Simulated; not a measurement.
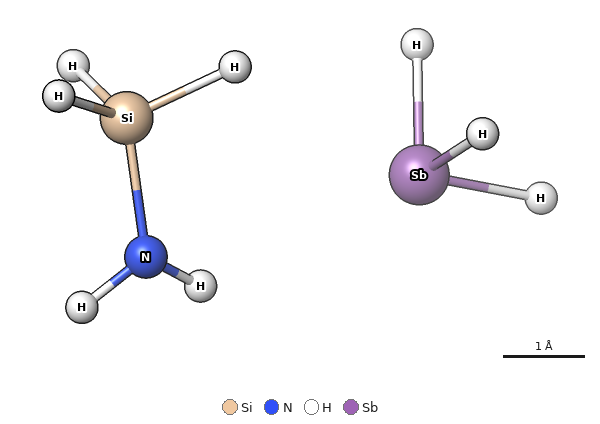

**Figure 1.** The input geometry (ball-and-stick view, seen at a tilt). Sticks mark near contacts. Bond lengths as drawn: H–N 1.02 Å, H–Sb 1.73 Å, H–Si 1.50 to 1.51 Å and N–Si 1.75 Å.

**Geometry relaxation of SiSbNH8**

- system: SiSbNH8
- method: RKS B3LYP-D4/def2-SVPD

## Output
```
The last accepted step is kept in [file] (removed where the run ends without a failure and the disk answers)
Engine: dft, x86_64-unknown-linux-gnu
Functional definition: B3LYP
  parameter a0 = 0.2
  parameter ax = 0.72
  parameter ac = 0.81
  exchange = (1 - a0 - ax)*slater_x + ax*b88_x + a0*exact_x
  correlation = (1 - ac)*vwn_rpa_c + ac*lyp_c
1568 factors; integrals over basis functions are off by at most 3.1e-4 eV
mean field evaluation 1: about -16029.1217 eV, gradient 5.3e1 eV
mean field evaluation 2: about -16017.9619 eV, gradient 8.4e1 eV
mean field evaluation 4: about -16034.7889 eV, gradient 1.7e0 eV
mean field evaluation 8: about -16034.8064 eV, gradient 7.9e-2 eV
mean field evaluation 16: about -16034.8064 eV, gradient 4.5e-5 eV
mean field -16034.80639462 eV, -589.2682662202 hartree, gradient 4.5e-5 eV, S^2 0.000000; 0 other end points of the search recorded, 0 dependent functions left out
the calculation of the forces begins
reference -16034.80670399 eV, -589.2682775894 hartree; 26, 26 occupied and 114, 114 virtual orbitals, 1568 factors
relax step   1: F+E_penalty+E_count = -16035.12692916 eV  Δ(F+E_penalty+E_count) = +0.000e0 eV  max|allowed force component| = 2.844e-1 eV/Å  Δτ_max = 0.0000 Å  (25 SCF iters, accepted)
these checks for a lower state are left out or cut short: starts, cluster_reference, orbital_swaps, neighbouring_geometries, increment
1568 factors; integrals over basis functions are off by at most 3.0e-4 eV
mean field -16034.82281806 eV, -589.2688697703 hartree, gradient 3.6e-5 eV, S^2 0.000000; 0 other end points of the search recorded, 0 dependent functions left out
[... from here on the field's lines of each further geometry are left out, up to the last ...]
relax step   2: F+E_penalty+E_count = -16035.13492343 eV  Δ(F+E_penalty+E_count) = -7.994e-3 eV  max|allowed force component| = 2.547e-1 eV/Å  Δτ_max = 0.0789 Å  (24 SCF iters, accepted)
relax step   3: F+E_penalty+E_count = -16035.14020994 eV  Δ(F+E_penalty+E_count) = -5.287e-3 eV  max|allowed force component| = 7.841e-2 eV/Å  Δτ_max = 0.0459 Å  (25 SCF iters, accepted)
relax step   4: F+E_penalty+E_count = -16035.14021249 eV  Δ(F+E_penalty+E_count) = -2.550e-6 eV  max|allowed force component| = 8.826e-2 eV/Å  Δτ_max = 0.0297 Å  (24 SCF iters, accepted)
relax step   5: F+E_penalty+E_count = -16035.13889343 eV  Δ(F+E_penalty+E_count) = +1.319e-3 eV  max|allowed force component| = 3.109e-1 eV/Å  Δτ_max = 0.0571 Å  (24 SCF iters, rejected (line search))
relax step   6: F+E_penalty+E_count = -16035.14156728 eV  Δ(F+E_penalty+E_count) = -1.355e-3 eV  max|allowed force component| = 3.209e-2 eV/Å  Δτ_max = 0.0277 Å  (24 SCF iters, accepted)
relax step   7: F+E_penalty+E_count = -16035.14177844 eV  Δ(F+E_penalty+E_count) = -2.112e-4 eV  max|allowed force component| = 3.895e-3 eV/Å  Δτ_max = 0.0193 Å  (25 SCF iters, accepted)
relax step   8: F+E_penalty+E_count = -16035.14178311 eV  Δ(F+E_penalty+E_count) = -4.675e-6 eV  max|allowed force component| = 3.763e-3 eV/Å  Δτ_max = 0.0017 Å  (19 SCF iters, accepted)
relax step   9: F+E_penalty+E_count = -16035.14179431 eV  Δ(F+E_penalty+E_count) = -1.119e-5 eV  max|allowed force component| = 4.418e-3 eV/Å  Δτ_max = 0.0052 Å  (21 SCF iters, accepted)
relax step  10: F+E_penalty+E_count = -16035.14178792 eV  Δ(F+E_penalty+E_count) = +6.384e-6 eV  max|allowed force component| = 1.192e-2 eV/Å  Δτ_max = 0.0267 Å  (24 SCF iters, rejected (line search))
relax step  11: F+E_penalty+E_count = -16035.14182037 eV  Δ(F+E_penalty+E_count) = -2.607e-5 eV  max|allowed force component| = 6.198e-3 eV/Å  Δτ_max = 0.0130 Å  (22 SCF iters, accepted)
relax step  12: F+E_penalty+E_count = -16035.14179201 eV  Δ(F+E_penalty+E_count) = +2.837e-5 eV  max|allowed force component| = 1.296e-2 eV/Å  Δτ_max = 0.0250 Å  (24 SCF iters, rejected (line search))
relax step  13: F+E_penalty+E_count = -16035.14183813 eV  Δ(F+E_penalty+E_count) = -1.776e-5 eV  max|allowed force component| = 7.918e-3 eV/Å  Δτ_max = 0.0122 Å  (22 SCF iters, accepted)
relax step  14: F+E_penalty+E_count = -16035.14184205 eV  Δ(F+E_penalty+E_count) = -3.917e-6 eV  max|allowed force component| = 7.672e-3 eV/Å  Δτ_max = 0.0060 Å  (22 SCF iters, accepted)
relax step  15: F+E_penalty+E_count = -16035.14183654 eV  Δ(F+E_penalty+E_count) = +5.502e-6 eV  max|allowed force component| = 5.492e-3 eV/Å  Δτ_max = 0.0091 Å  (23 SCF iters, rejected (line search))
relax step  16: F+E_penalty+E_count = -16035.14183971 eV  Δ(F+E_penalty+E_count) = +2.335e-6 eV  max|allowed force component| = 4.066e-3 eV/Å  Δτ_max = 0.0045 Å  (19 SCF iters, rejected (line search))
relax step  17: F+E_penalty+E_count = -16035.14184724 eV  Δ(F+E_penalty+E_count) = -5.189e-6 eV  max|allowed force component| = 3.934e-3 eV/Å  Δτ_max = 0.0022 Å  (19 SCF iters, accepted)
the calculation of the forces begins
reference -16034.82417546 eV, -589.2689196539 hartree; 26, 26 occupied and 114, 114 virtual orbitals, 1568 factors
relax step  18: F+E_penalty+E_count = -16035.14185082 eV  Δ(F+E_penalty+E_count) = -3.589e-6 eV  max|allowed force component| = 2.392e-3 eV/Å  Δτ_max = 0.0059 Å  (22 SCF iters, accepted)
```

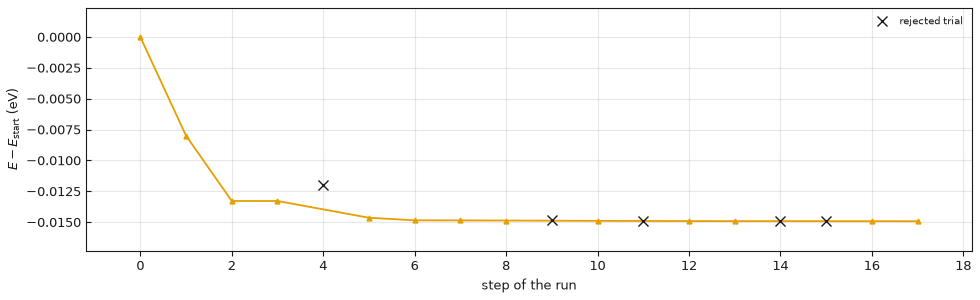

**Figure 2.** Progress of the relaxation, step by step (the first geometry is step 0 here and step 1 in the log).

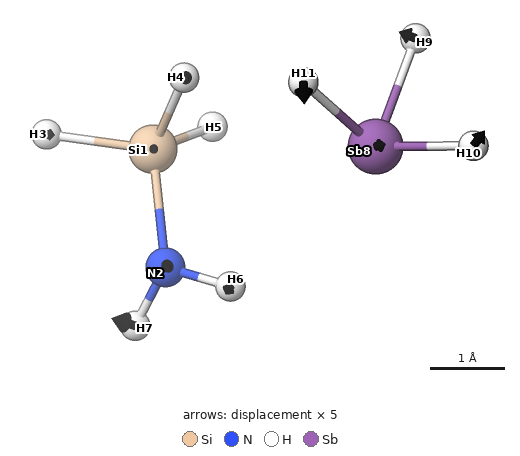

**Figure 3.** The starting structure with the displacements as black arrows, magnified 5 times (ball-and-stick view, seen at a tilt). The two geometries are laid on each other by the best rigid fit. Over 17 geometry steps the energy falls by 0.015 eV. The largest force component goes from 0.28 to 0.0024 eV/Å. The line search rejected the trial steps at points 4, 9, 11, 14, 15 (counted from 0) and went back. The atom that moves furthest after the best rigid fit is H7 (0.084 Å). By element the largest moves are H 0.084 Å, N 0.035 Å, Sb 0.034 Å, Si 0.017 Å. Distances before and after: Si1–H5 1.512 → 1.497 Å, Si1–H3 1.502 → 1.489 Å, Si1–N2 1.753 → 1.740 Å, Sb8–H10 1.733 → 1.722 Å. Among the angles that change: Si1–N2–H6 118.7° → 121.0°. (Atoms are counted from 1 in the order of the input.)

```
1568 factors; integrals over basis functions are off by at most 2.9e-4 eV
mean field -16034.82386609 eV, -589.2689082847 hartree, gradient 1.2e-5 eV, S^2 0.000000; 1 other end points of the search recorded, 0 dependent functions left out
the calculation of the forces begins
reference -16034.82417546 eV, -589.2689196539 hartree; 26, 26 occupied and 114, 114 virtual orbitals, 1568 factors
Total energy: -16035.14216020 eV, -589.2806053775 hartree
Atom 0 at     0.701347     0.324869    -1.613404 Å, force    -0.000413    -0.000991     0.000094 eV/Å
Atom 1 at    -0.991765    -0.075465    -1.611509 Å, force    -0.000338     0.000113    -0.000491 eV/Å
Atom 2 at     0.933970     1.302979    -2.711659 Å, force    -0.000439    -0.000273     0.000142 eV/Å
Atom 3 at     1.037505     0.935811    -0.295536 Å, force    -0.000217     0.000923    -0.000609 eV/Å
Atom 4 at     1.637277    -0.826317    -1.813575 Å, force    -0.000147    -0.000258    -0.000262 eV/Å
Atom 5 at    -1.404137    -0.594182    -0.845512 Å, force     0.000186    -0.000141    -0.000288 eV/Å
Atom 6 at    -1.494682    -0.224043    -2.477117 Å, force     0.001336     0.000800     0.000934 eV/Å
Atom 7 at    -0.433280    -0.484493     2.260188 Å, force    -0.001786    -0.001032    -0.001964 eV/Å
Atom 8 at     1.245438    -0.655234     2.588346 Å, force     0.002392    -0.000182     0.000776 eV/Å
Atom 9 at    -0.842813    -0.895000     3.881685 Å, force    -0.000552    -0.000659     0.001286 eV/Å
Atom 10 at    -0.389059     1.191074     2.637994 Å, force    -0.000022     0.001699     0.000382 eV/Å
Dipole moment:    -0.193980    -0.173083    -0.094824 e Å
```

## Trajectory as extended XYZ (Å, eV, eV/Å), 9 of the 18 frames kept, from step=1 to step=18
```
11
Properties=species:S:1:pos:R:3:forces:R:3 step=1 energy=-16035.12693
Si    0.6933    0.3396   -1.6119    0.0107   0.0725  -0.0044
N    -1.0152   -0.0517   -1.6029    0.0061  -0.2620   0.0049
H     0.9290    1.3260   -2.7199   -0.0316  -0.1609   0.1712
H     1.0221    0.9614   -0.2821   -0.0481  -0.1042  -0.2193
H     1.6449   -0.8186   -1.8101   -0.1807   0.1780   0.0331
H    -1.3926   -0.5868   -0.8178    0.1026   0.1888  -0.2844
H    -1.4829   -0.3072   -2.4735    0.1445   0.0916   0.2793
Sb   -0.4327   -0.4751    2.2277    0.1446   0.1066   0.2674
H     1.2403   -0.7044    2.6034   -0.1297  -0.0041  -0.0581
H    -0.8845   -0.8840    3.8500    0.0161   0.0208  -0.1363
H    -0.3219    1.2008    2.6370   -0.0346  -0.1270  -0.0534
11
Properties=species:S:1:pos:R:3:forces:R:3 step=3 energy=-16035.14021
Si    0.6941    0.3436   -1.6232   -0.0664  -0.0074  -0.0015
N    -1.0046   -0.0584   -1.6120    0.0784  -0.0429   0.0030
H     0.9268    1.3181   -2.7249   -0.0026  -0.0043   0.0062
H     1.0230    0.9595   -0.3060    0.0035  -0.0007  -0.0097
H     1.6308   -0.8082   -1.8210   -0.0035   0.0077   0.0027
H    -1.3847   -0.5854   -0.8329   -0.0098   0.0268  -0.0215
H    -1.4761   -0.2986   -2.4765    0.0022   0.0217   0.0198
Sb   -0.4290   -0.4726    2.2604   -0.0230  -0.0187  -0.0347
H     1.2350   -0.7112    2.6152    0.0171   0.0033   0.0070
H    -0.8845   -0.8827    3.8681   -0.0008  -0.0029   0.0211
H    -0.3311    1.1958    2.6526    0.0048   0.0174   0.0075
11
Properties=species:S:1:pos:R:3:forces:R:3 step=5 energy=-16035.13889 accepted=F
Si    0.7037    0.3333   -1.6190   -0.0830  -0.0201  -0.0276
N    -0.9815   -0.1017   -1.6099    0.2393   0.0762   0.3109
H     0.8950    1.2944   -2.7405    0.0371   0.0050   0.0167
H     1.0451    0.9673   -0.3143   -0.0137   0.0218   0.0125
H     1.6590   -0.8016   -1.8082    0.0182  -0.0181  -0.0097
H    -1.4044   -0.5932   -0.8308    0.0055   0.0079  -0.0959
H    -1.4821   -0.2246   -2.4729   -0.2053  -0.0753  -0.2051
Sb   -0.4418   -0.4792    2.2645   -0.0046  -0.0031  -0.0096
H     1.2290   -0.7032    2.6004    0.0046   0.0018   0.0021
H    -0.8731   -0.8841    3.8814    0.0006  -0.0004   0.0023
H    -0.3490    1.1926    2.6491    0.0014   0.0043   0.0034
11
Properties=species:S:1:pos:R:3:forces:R:3 step=7 energy=-16035.14178
Si    0.7004    0.3327   -1.6223    0.0002  -0.0004   0.0039
N    -0.9883   -0.0848   -1.6111   -0.0027   0.0006  -0.0030
H     0.9184    1.3113   -2.7232    0.0011  -0.0006   0.0011
H     1.0351    0.9486   -0.3062    0.0008   0.0009  -0.0022
H     1.6474   -0.8090   -1.8250   -0.0003  -0.0001  -0.0009
H    -1.3940   -0.5967   -0.8370    0.0005  -0.0004  -0.0003
H    -1.4930   -0.2475   -2.4731    0.0005   0.0002   0.0014
Sb   -0.4360   -0.4741    2.2622   -0.0016  -0.0012  -0.0014
H     1.2344   -0.6916    2.6061    0.0011   0.0004   0.0003
H    -0.8731   -0.8857    3.8762    0.0011  -0.0001   0.0012
H    -0.3514    1.1969    2.6532   -0.0007   0.0008  -0.0001
11
Properties=species:S:1:pos:R:3:forces:R:3 step=9 energy=-16035.14179
Si    0.7004    0.3314   -1.6211    0.0044   0.0001  -0.0021
N    -0.9887   -0.0840   -1.6122   -0.0042   0.0002   0.0037
H     0.9212    1.3108   -2.7207   -0.0004  -0.0005  -0.0003
H     1.0357    0.9463   -0.3049   -0.0014  -0.0007   0.0002
H     1.6459   -0.8115   -1.8245   -0.0007   0.0001   0.0004
H    -1.3954   -0.5972   -0.8395    0.0001  -0.0004   0.0013
H    -1.4940   -0.2437   -2.4744    0.0023   0.0013  -0.0027
Sb   -0.4364   -0.4759    2.2629    0.0024   0.0023   0.0018
H     1.2357   -0.6857    2.6037   -0.0009  -0.0018  -0.0005
H    -0.8683   -0.8864    3.8787    0.0012  -0.0009  -0.0002
H    -0.3564    1.1959    2.6520   -0.0027   0.0002  -0.0016
11
Properties=species:S:1:pos:R:3:forces:R:3 step=12 energy=-16035.14179 accepted=F
Si    0.7023    0.3251   -1.6141   -0.0069   0.0002  -0.0057
N    -0.9907   -0.0758   -1.6118    0.0016  -0.0029   0.0130
H     0.9341    1.3041   -2.7118    0.0005  -0.0005  -0.0010
H     1.0375    0.9363   -0.2964    0.0028  -0.0003   0.0048
H     1.6388   -0.8255   -1.8156   -0.0003   0.0004   0.0017
H    -1.4031   -0.5933   -0.8449    0.0027   0.0025  -0.0033
H    -1.4946   -0.2247   -2.4766   -0.0011  -0.0001  -0.0080
Sb   -0.4368   -0.4861    2.2645    0.0049   0.0012  -0.0083
H     1.2443   -0.6578    2.5839   -0.0112   0.0019   0.0046
H    -0.8423   -0.8941    3.8881    0.0067   0.0071  -0.0034
H    -0.3897    1.1917    2.6346    0.0003  -0.0094   0.0056
11
Properties=species:S:1:pos:R:3:forces:R:3 step=14 energy=-16035.14184
Si    0.7017    0.3263   -1.6149   -0.0036  -0.0011  -0.0034
N    -0.9906   -0.0772   -1.6115    0.0002  -0.0014   0.0077
H     0.9316    1.3051   -2.7131    0.0001  -0.0002  -0.0001
H     1.0370    0.9378   -0.2973    0.0015   0.0008   0.0023
H     1.6397   -0.8230   -1.8164   -0.0002   0.0000   0.0007
H    -1.4020   -0.5941   -0.8437    0.0018   0.0014  -0.0021
H    -1.4944   -0.2283   -2.4760   -0.0002   0.0003  -0.0049
Sb   -0.4361   -0.4838    2.2618    0.0034   0.0013   0.0014
H     1.2425   -0.6626    2.5886   -0.0034   0.0009  -0.0001
H    -0.8462   -0.8921    3.8839    0.0004   0.0010  -0.0019
H    -0.3835    1.1920    2.6386    0.0000  -0.0029   0.0005
11
Properties=species:S:1:pos:R:3:forces:R:3 step=16 energy=-16035.14184 accepted=F
Si    0.7015    0.3257   -1.6143   -0.0004  -0.0009  -0.0008
N    -0.9912   -0.0764   -1.6115   -0.0006  -0.0003   0.0019
H     0.9326    1.3041   -2.7125   -0.0003  -0.0002   0.0001
H     1.0374    0.9368   -0.2965    0.0000   0.0009   0.0002
H     1.6385   -0.8245   -1.8150   -0.0002  -0.0003  -0.0002
H    -1.4029   -0.5943   -0.8446    0.0004   0.0001  -0.0007
H    -1.4946   -0.2263   -2.4766    0.0010   0.0007  -0.0010
Sb   -0.4352   -0.4844    2.2603    0.0041   0.0028   0.0038
H     1.2432   -0.6582    2.5892    0.0023  -0.0035  -0.0021
H    -0.8445   -0.8933    3.8823   -0.0025  -0.0016   0.0002
H    -0.3850    1.1909    2.6389   -0.0037   0.0023  -0.0015
11
Properties=species:S:1:pos:R:3:forces:R:3 step=18 energy=-16035.14185
Si    0.7013    0.3249   -1.6134   -0.0004  -0.0010   0.0001
N    -0.9918   -0.0755   -1.6115   -0.0003   0.0001  -0.0005
H     0.9340    1.3030   -2.7117   -0.0004  -0.0003   0.0001
H     1.0375    0.9358   -0.2955   -0.0002   0.0009  -0.0006
H     1.6373   -0.8263   -1.8136   -0.0001  -0.0003  -0.0003
H    -1.4041   -0.5942   -0.8455    0.0002  -0.0001  -0.0003
H    -1.4947   -0.2240   -2.4771    0.0013   0.0008   0.0009
Sb   -0.4333   -0.4845    2.2602   -0.0018  -0.0010  -0.0020
H     1.2454   -0.6552    2.5883    0.0024  -0.0002   0.0008
H    -0.8428   -0.8950    3.8817   -0.0006  -0.0007   0.0013
H    -0.3891    1.1911    2.6380    0.0000   0.0017   0.0004
```

The run was set up as follows.

## Input file
```yaml
crystal:
  periodic: [false, false, false]
  atoms:
    - { symbol: Si, position_ang: [0.693277, 0.339577, -1.611852] }
    - { symbol: "N", position_ang: [-1.015217, -0.051658, -1.60292] }
    - { symbol: H, position_ang: [0.928981, 1.32596, -2.719945] }
    - { symbol: H, position_ang: [1.022092, 0.961442, -0.282077] }
    - { symbol: H, position_ang: [1.644866, -0.818632, -1.810098] }
    - { symbol: H, position_ang: [-1.3926, -0.586837, -0.817833] }
    - { symbol: H, position_ang: [-1.482867, -0.307164, -2.473512] }
    - { symbol: Sb, position_ang: [-0.432694, -0.475106, 2.227653] }
    - { symbol: H, position_ang: [1.240321, -0.704369, 2.603431] }
    - { symbol: H, position_ang: [-0.884482, -0.883978, 3.850003] }
    - { symbol: H, position_ang: [-0.321877, 1.200764, 2.637049] }
basis:
  gaussian: { orbitals: def2-SVPD }
hamiltonian:
  xc: { name: B3LYP }
  dispersion: d4
output:
  forces: true
relax:
  f_tol: 0.003
  max_steps: 120
```

Launch command:
```bash
dft run input.yaml --threads 1 --pin off --max-ram 2560MiB --backend cpu --events-out ev --progress --plain --runs-dir out
```

## Summary

```tsv
quantity	value
outcome	converged
total energy	−16035.1422 eV
mean-field energy	−16034.8242 eV
largest force (length of the vector) at the end	0.003 eV/Å
hardware	1 thread of Intel Xeon @ 2.50GHz (Skylake/Cascade Lake), 189 GiB of memory available, shared host
wall time	6.6 min
peak memory	0.37 GiB
```
